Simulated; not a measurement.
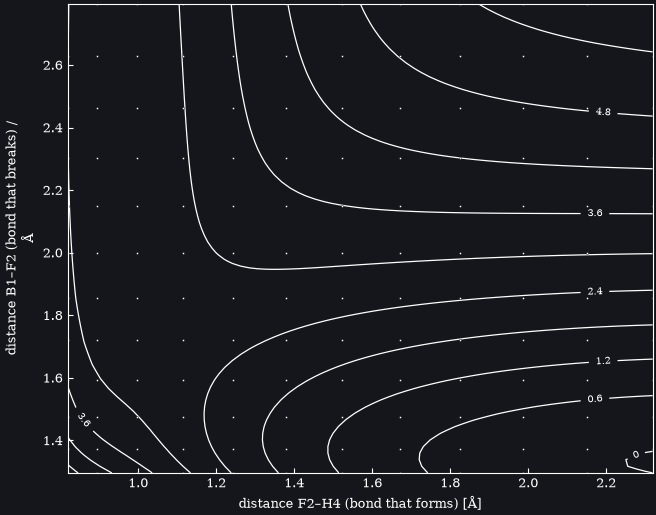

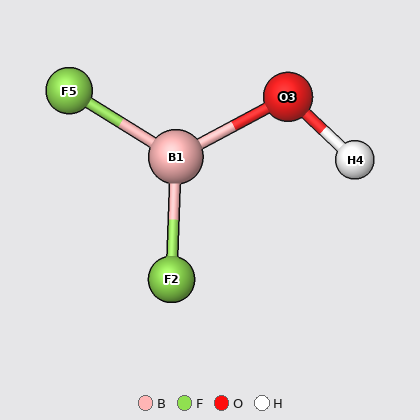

Energy landscape of the reacting system BF₂HO (fragments BF₂HO where the first distance is long, BFO + FH where the second is long). The first coordinate is: distance F2–H4 (bond that forms); the second: distance B1–F2 (bond that breaks). Relaxed at each point: all other coordinates. The scan uses a 12 × 12 grid. Points are written as (first, second). Energies are in eV, from the lowest grid point. The reference is spin-restricted, so regions where a bond is pulled apart into radicals lie too high. These are results of RKS r2SCAN-D4/def2-SVP, not measurements.

The picture shows contour lines labelled in eV, dots at the grid points. Between grid points the surface is interpolated. The second picture is the structure at the lowest point.

Q: What does the map say about the system?

A: The lowest grid point is at (2.319 Å, 1.296 Å). It lies at the edge of the scanned range, so the true minimum may lie outside. Some other grid points that lie below all their computed neighbours, which need not make them true minima: (0.894 Å, 2.463 Å) (2.57 eV higher). The highest grid point, (2.319 Å, 2.796 Å), lies 5.77 eV above the lowest. On the interpolated surface the lowest path from the side where the first distance is long, about (2.32 Å, 1.34 Å), to the well on the other side, about (0.94 Å, 2.40 Å), has its top at about (1.06 Å, 1.74 Å), about 2.7 eV above the start and 0.19 eV above the end.

The input of one point:

```yaml
crystal:
  periodic: [false, false, false]
  atoms:
    - { symbol: B, position_ang: [0.140764, -0.055152, 0.349368] }
    - { symbol: F, position_ang: [0.73959, -1.150543, 0.001312] }
    - { symbol: O, position_ang: [-0.577876, 0.645824, -0.540351] }
    - { symbol: H, position_ang: [-0.540036, 0.184447, -1.398016] }
    - { symbol: F, position_ang: [0.237556, 0.375422, 1.587686] }
basis:
  gaussian: { orbitals: def2-SVP }
hamiltonian:
  xc: r2scan
  dispersion: d4
output:
  forces: true
relax:
  f_tol: 0.02
  max_steps: 50
  escape_saddle: false
  constraints: [{ distance: [1, 3] }, { distance: [0, 1] }]
scf:
  lower_state_search: "off"
```

The whole map (144 points run) took 32 min on 1 thread of Arm Neoverse N1 (shared host).
